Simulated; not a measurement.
## Single-point calculation, with input and output: EuCuO$_{2}$ (part 1 of 2)

System: EuCuO$_{2}$ (4 atoms in the cell).
Method: DFT PBE+U, scalar-relativistic, plane waves, PAW, Ueff = 5 eV on Eu f, no spin polarisation.

It belongs to a series of runs on one base structure; here: no spin polarisation.

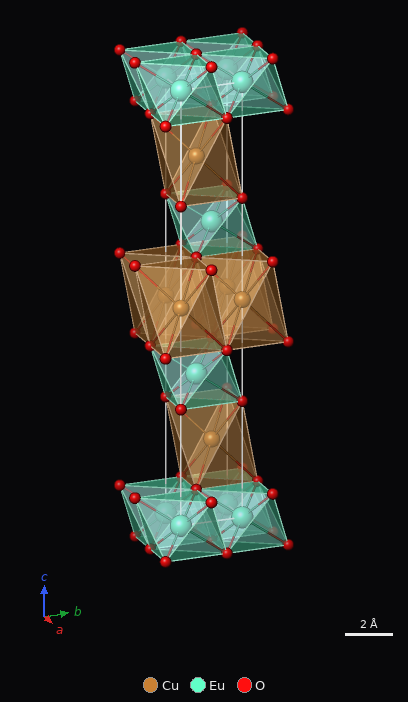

Figure 1. The input geometry (polyhedral view of the cell 3 times as large as that of the calculation, set on its symmetry axes, seen slightly off an axis; polyhedra are completed across the faces of the cell).

## Results in brief

```csv
quantity,value
outcome,converged
space group (tolerance 0.01 Å),R-3m (166)
electrons treated,48
free energy,−16518.0500 eV
Fermi energy,9.414 eV
gap on the k-point mesh,none (metallic)
pressure,−7.61 GPa
largest force (length of the vector),0.128 eV/Å
hardware,"4 threads of Arm Neoverse N1, 54 GiB of memory available, shared host"
wall time,27 s (CPU time 1.7 min)
peak memory,0.74 GiB
```

## Remarks

The f shell of Eu is treated without spin polarisation or a localised state, so a metallic result may be an artefact of the set-up. DFT+U on an f shell has many self-consistent states, and spin–orbit coupling is left out here.

## Input
```yaml
crystal:
  lattice:
    - [1.7283740407, 0.9978772177, 6.2746573117]
    - [-1.7283740407, 0.9978772177, 6.2746573117]
    - [0.0, -1.9957544353, 6.2746573117]
  atoms:
    - { symbol: Cu, position: [0.5, 0.5, 0.5] }
    - { symbol: Eu, position: [0.0, 0.0, 0.0] }
    - { symbol: O, position: [0.2667, 0.2667, 0.2667] }
    - { symbol: O, position: [0.7333, 0.7333, 0.7333] }
basis:
  ecutwfc: 420
  ecutrho_ratio: 4
kpoints:
  mp_grid: { grid: [10, 10, 10] }
hamiltonian:
  xc: pbe
  hubbard: { sites: [{ species: Eu, l: f, u_eff: 5.0 }] }
scf:
  occupations: { method: gaussian, width: 0.05 }
output:
  forces: true
  stress: true
  eigenvalues: true
  populations: true
  hubbard: { sites: [{ species: Eu, l: f }] }
```

Run as:
```bash
dft run input.yaml --threads 4 --pin off --max-ram 9216MiB --backend cpu --events-out ev --progress --plain --runs-dir out
```

## Output
```
basis.fft_grid_basis auto: the FFT boxes are laid along the combinations [[1, 0, -1], [0, 1, -1], [0, 0, 1]] of the cell's own vectors, 3.457, 3.457 and 6.584 Å long. The dense box has 24×24×45 points. Along the cell's own vectors, as sized, it would have 45×45×45, 3.52 times as many. Of the 12 symmetry operations that the crystal satisfies within crystal.symmetry.tolerance (time reversal apart; of a slab, those that keep its plane) the dense box along the cell's own vectors carries 12, and the one as laid loses 8 of those. basis.fft_grid_basis: typed keeps the cell's own vectors: state it where this run's energies or levels are differenced outside the engine with another run's, or held beside a run that keeps those vectors.
Cu: projections on atomic orbitals take those of the free atom [Ne] 3s2 3p6 3d10 4s1, of charge +0.00 (hamiltonian.pseudopotentials.projection_atoms); the dataset's partial waves leave at most 2.0e-6 of an orbital's norm unspanned inside its sphere
Eu: projections on atomic orbitals take those of the free atom [Kr 4d10] 4f7 5s2 5p6 5d0 6s2, of charge +0.00 (hamiltonian.pseudopotentials.projection_atoms); the dataset's partial waves leave at most 1.0e-3 of an orbital's norm unspanned inside its sphere
O: projections on atomic orbitals take those of the free atom [He] 2s2 2p4, of charge +0.00 (hamiltonian.pseudopotentials.projection_atoms); the dataset's partial waves leave at most 1.9e-8 of an orbital's norm unspanned inside its sphere
band count auto-derived: 31, from the close of a first SCF at 29 (N_el = 48.0; filled up to band 24; 29 by the electrons, moments and atoms)
Engine: dft, aarch64-unknown-linux-gnu
Pseudopotentials: kind: paw
Pseudopotential: Cu, paw, valence charge 19, recommended cutoff 420 eV (normal), Cu.paw
Pseudopotential: Eu, paw, valence charge 17, recommended cutoff 420 eV (normal), Eu.paw
Pseudopotential: O, paw, valence charge 6, recommended cutoff 420 eV (normal), O.paw
Functional definition: PBE
  parameter kappa = 0.804
  parameter beta = 0.06672455060314922
  exchange = pbe_x(kappa = kappa, mu = beta*pi^2/3)
  correlation = pbe_c(beta = beta)
Crystal: 4 atoms, lattice volume = 64.932 Å³
Basis set: ecut = 420 eV, 1245 PW (Γ), FFT grids on a1−a3, a2−a3, a3, exchange–correlation on 48×48×90 points (8 copies of the dense FFT grid, shifted against one another)
Bands: 29, of which v1, the nominal top of the filled ones, is band 24 counted from 1 (23 counted from 0)
Symmetry: 12 space group operations
Space group: R-3m (ITA 166), of the structure as read, at distance tolerance 4.0e-5 Å
k-points: 116 of 1000
Non-local potential: Cu, projectors of the file, l = 0: 3, l = 1: 2, l = 2: 3, l = 3: 1
Non-local potential: Eu, projectors of the file, l = 0: 3, l = 1: 2, l = 2: 2, l = 3: 3
Non-local potential: O, projectors of the file, l = 0: 2, l = 1: 2, l = 2: 1
PAW form: soft (Blöchl's): semilocal exchange-correlation on the pseudo side does not see the compensation charge
PAW one-centre angular grid: Cu, 590 points (default); XC on 64 Gauss nodes
PAW one-centre angular grid: Eu, 590 points (default); XC on 64 Gauss nodes
PAW one-centre angular grid: O, 110 points (default); XC on 64 Gauss nodes
Initial density: superposition of atomic densities (chi_scale 0.1, normalization cell, long waves of neutral atoms under a Hubbard term (reshape's long-wave potential 1.19 eV rms, cloud 1.98 Å wide))
Initial wavefunctions: pseudopotential atomic-orbital guess
Functional: x = pbe(κ = 0.804, μ = 0.2195149727645171), c = pbe(β = 0.06672455060314922)
SCF iter   1: F=—  HF=-16518.820759 eV  |F-HF|=—  |Δ(HF+E_count)|=         —  Δρ=3.36e-1  dr2=8.86e1  ethr=3.10e-3  ⟨swp⟩=5.1  Hψ=11770  notcnv=0
preconditioner: auto → Kerker (q_TF=auto, 2.594 Å⁻¹)  [metal: Δε(μ)=0.003 eV  Ē_g=9.703 eV  σ=0.050 eV  W_gap=0.03  n_scr=22 (ndim 8)  ℏωp=28.4 eV  f_vac=0.000  D(μ)=18.29/eV (n_scr^D=398)]
SCF iter   2: F=—  HF=-16599.516555 eV  |F-HF|=—  |Δ(HF+E_count)|=    8.07e1  Δρ=1.44e0  dr2=1.55e3  ethr=3.10e-3  ⟨swp⟩=4.7  Hψ=12138  notcnv=0  recentre
SCF iter   3: F=—  HF=-16515.999342 eV  |F-HF|=—  |Δ(HF+E_count)|=    8.35e1  Δρ=1.74e-1  dr2=1.89e1  ethr=3.10e-3  ⟨swp⟩=5.2  Hψ=11257  notcnv=1  defer=23
SCF iter   4: F=—  HF=-16515.795535 eV  |F-HF|=—  |Δ(HF+E_count)|=   2.04e-1  Δρ=1.09e-1  dr2=5.91e0  ethr=3.10e-3  ⟨swp⟩=2.5  Hψ=6581  notcnv=0  defer=1
SCF iter   5: F=—  HF=-16516.136316 eV  |F-HF|=—  |Δ(HF+E_count)|=   3.41e-1  Δρ=7.73e-2  dr2=3.20e0  ethr=3.10e-3  ⟨swp⟩=2.0  Hψ=6167  notcnv=0  defer=1
SCF iter   6: F=—  HF=-16517.045067 eV  |F-HF|=—  |Δ(HF+E_count)|=   9.09e-1  Δρ=3.21e-2  dr2=5.93e-1  ethr=3.10e-3  ⟨swp⟩=2.0  Hψ=5797  notcnv=0  defer=6
SCF iter   7: F=—  HF=-16519.306099 eV  |F-HF|=—  |Δ(HF+E_count)|=    2.26e0  Δρ=3.54e-1  dr2=8.69e1  ethr=1.23e-3  ⟨swp⟩=3.8  Hψ=7406  notcnv=0  defer=19  recentre
SCF iter   8: F=—  HF=-16518.126529 eV  |F-HF|=—  |Δ(HF+E_count)|=    1.18e0  Δρ=2.47e-1  dr2=4.21e1  ethr=1.23e-3  ⟨swp⟩=2.7  Hψ=5440  notcnv=0
SCF iter   9: F=—  HF=-16517.854254 eV  |F-HF|=—  |Δ(HF+E_count)|=   2.72e-1  Δρ=3.87e-2  dr2=9.44e-1  ethr=1.23e-3  ⟨swp⟩=4.8  Hψ=6014  notcnv=0
SCF iter  10: F=—  HF=-16517.940979 eV  |F-HF|=—  |Δ(HF+E_count)|=   8.67e-2  Δρ=3.70e-2  dr2=1.02e0  ethr=1.23e-3  ⟨swp⟩=2.6  Hψ=4882  notcnv=0  defer=35
SCF iter  11: F=—  HF=-16518.017055 eV  |F-HF|=—  |Δ(HF+E_count)|=   7.61e-2  Δρ=3.90e-2  dr2=9.33e-1  ethr=1.23e-3  ⟨swp⟩=3.9  Hψ=6702  notcnv=0  defer=35
SCF iter  12: F=—  HF=-16518.035724 eV  |F-HF|=—  |Δ(HF+E_count)|=   1.87e-2  Δρ=3.84e-2  dr2=1.13e0  ethr=1.23e-3  ⟨swp⟩=2.8  Hψ=5091  notcnv=0  defer=36
SCF iter  13: F=—  HF=-16518.177386 eV  |F-HF|=—  |Δ(HF+E_count)|=   1.42e-1  Δρ=4.82e-2  dr2=1.65e0  ethr=1.23e-3  ⟨swp⟩=3.0  Hψ=4457  notcnv=0  defer=36
SCF iter  14: F=—  HF=-16518.146841 eV  |F-HF|=—  |Δ(HF+E_count)|=   3.05e-2  Δρ=3.86e-2  dr2=1.13e0  ethr=1.23e-3  ⟨swp⟩=2.1  Hψ=4770  notcnv=0  defer=35
SCF iter  15: F=—  HF=-16518.123376 eV  |F-HF|=—  |Δ(HF+E_count)|=   2.35e-2  Δρ=3.23e-2  dr2=8.31e-1  ethr=1.23e-3  ⟨swp⟩=2.7  Hψ=4494  notcnv=0  defer=35
SCF iter  16: F=—  HF=-16518.118907 eV  |F-HF|=—  |Δ(HF+E_count)|=   4.47e-3  Δρ=2.85e-2  dr2=6.33e-1  ethr=1.23e-3  ⟨swp⟩=2.3  Hψ=4816  notcnv=0  defer=32
SCF iter  17: F=—  HF=-16518.038677 eV  |F-HF|=—  |Δ(HF+E_count)|=   8.02e-2  Δρ=5.55e-3  dr2=1.57e-2  ethr=1.23e-3  ⟨swp⟩=2.9  Hψ=5262  notcnv=0  defer=33
SCF iter  18: F=—  HF=-16518.048357 eV  |F-HF|=—  |Δ(HF+E_count)|=   9.68e-3  Δρ=4.94e-3  dr2=2.02e-2  ethr=3.27e-5  ⟨swp⟩=3.0  Hψ=7410  notcnv=0  defer=38
SCF iter  19: F=—  HF=-16518.049564 eV  |F-HF|=—  |Δ(HF+E_count)|=   1.21e-3  Δρ=3.02e-3  dr2=6.64e-3  ethr=3.27e-5  ⟨swp⟩=2.4  Hψ=4861  notcnv=0  defer=35
SCF iter  20: F=—  HF=-16518.050142 eV  |F-HF|=—  |Δ(HF+E_count)|=   5.78e-4  Δρ=2.01e-3  dr2=1.78e-3  ethr=1.38e-5  ⟨swp⟩=2.9  Hψ=5395  notcnv=0  defer=35
SCF iter  21: F=—  HF=-16518.049882 eV  |F-HF|=—  |Δ(HF+E_count)|=   2.60e-4  Δρ=3.36e-4  dr2=5.70e-5  ethr=3.70e-6  ⟨swp⟩=2.4  Hψ=5268  notcnv=0  defer=35
SCF iter  22: F=—  HF=-16518.050031 eV  |F-HF|=—  |Δ(HF+E_count)|=   1.48e-4  Δρ=3.46e-4  dr2=9.37e-5  ethr=1.19e-7  ⟨swp⟩=2.1  Hψ=5755  notcnv=0  defer=35
SCF iter  23: F=—  HF=-16518.050039 eV  |F-HF|=—  |Δ(HF+E_count)|=   8.07e-6  Δρ=2.29e-4  dr2=3.85e-5  ethr=1.19e-7  ⟨swp⟩=2.1  Hψ=4604  notcnv=0  defer=35
SCF iter  24: F=—  HF=-16518.050037 eV  |F-HF|=—  |Δ(HF+E_count)|=   1.86e-6  Δρ=4.64e-5  dr2=1.53e-6  ethr=8.03e-8  ⟨swp⟩=2.5  Hψ=4877  notcnv=0  defer=35
SCF iter  25: F=—  HF=-16518.050037 eV  |F-HF|=—  |Δ(HF+E_count)|=   2.80e-7  Δρ=1.65e-5  dr2=3.63e-7  ethr=3.18e-9  ⟨swp⟩=2.0  Hψ=5662  notcnv=0  defer=35
SCF iter  26: F=—  HF=-16518.050038 eV  |F-HF|=—  |Δ(HF+E_count)|=   1.70e-7  Δρ=4.45e-5  dr2=1.33e-6  ethr=7.57e-10  ⟨swp⟩=2.0  Hψ=4912  notcnv=0  defer=35  recentre
SCF iter  27: F=—  HF=-16518.050037 eV  |F-HF|=—  |Δ(HF+E_count)|=   5.16e-8  Δρ=2.86e-5  dr2=6.33e-7  ethr=7.57e-10  ⟨swp⟩=2.6  Hψ=5753  notcnv=0  defer=35
SCF iter  28: F=-16518.050037 eV  HF=-16518.050037 eV  |F-HF|=4.21e-8  |Δ(HF+E_count)|=   3.22e-8  Δρ=7.89e-6  dr2=4.83e-8  ethr=2.08e-10  ⟨swp⟩=5.5  Hψ=14090  notcnv=0
SCF 1, on 29 bands, converged in 28 iterations: F = -16518.050037 eV; the run's SCF on all bands comes behind
  greatest PAW one-centre occupation: 1.000 electrons in one spin orbital (limit 2), on the Cu atom at site 0 (counted from 0), in its partial waves of l = 1
The result of the SCF on 29 bands, without a stress, told ahead of the SCF on all bands, whose result is the run's:
SCF converged after 28 iterations
Free energy (F): -16518.050037 eV
Harris-Foulkes:  -16518.050037 eV  (|F-HF|=4.21e-8)
Internal energy: -16518.041556 eV  (E = F + TS)
E sigma→0 (E₀):  -16518.045797 eV
Entropy (-TS):   -0.008481 eV (-2.120 meV/atom)
Fermi energy:    9.414253 eV
--- Per-component energies (eV) ---
  E_band       = -491.404476
  E_kinetic    = 1016.290700
  E_local      = -7522.032512  (includes V_loc(G=0)·N_el)
  E_nonlocal   = 943.785052
  E_hartree    = 3170.831670
  E_xc         = -418.661115
  E_vxc        = -511.633168  (∫ρ·V_xc dr)
  E_hubbard    = 2.670886  (on-site DFT+U / exact-exchange correction)
  E_vhub       = -10.600658  (the Hubbard potential's part of the band-sum identity)
  E_paw        = -8362.036804  (= ΣΔE_a)
  E_vpaw       = -748.883087  (= ΣTr[D̂ρ^β])
  E_aug_tail   = 0.004985  (compensation charges beyond the density's cutoff)
  E_ewald      = -5348.894419
  E_smearing   = -0.008481  (= −TS)
  E_closure    = -0.000000  (closes the sum)
  Σ components = -16518.050037   (vs F -16518.050037, Δ=0.00e0)
--- Forces (eV/Å), atoms counted from 1 ---
  atom   1  Cu    -0.00000000     0.00000000     0.00000000
  atom   2  Eu    -0.00000000     0.00000000     0.00000000
  atom   3  O      0.00000000    -0.00000000    -0.12765165
  atom   4  O      0.00000000     0.00000000     0.12765165
  max |Σ_I F_I| component: 4.63e-18 eV/Å
--- Band table (eV; the first three rows and the last of 116) ---
```
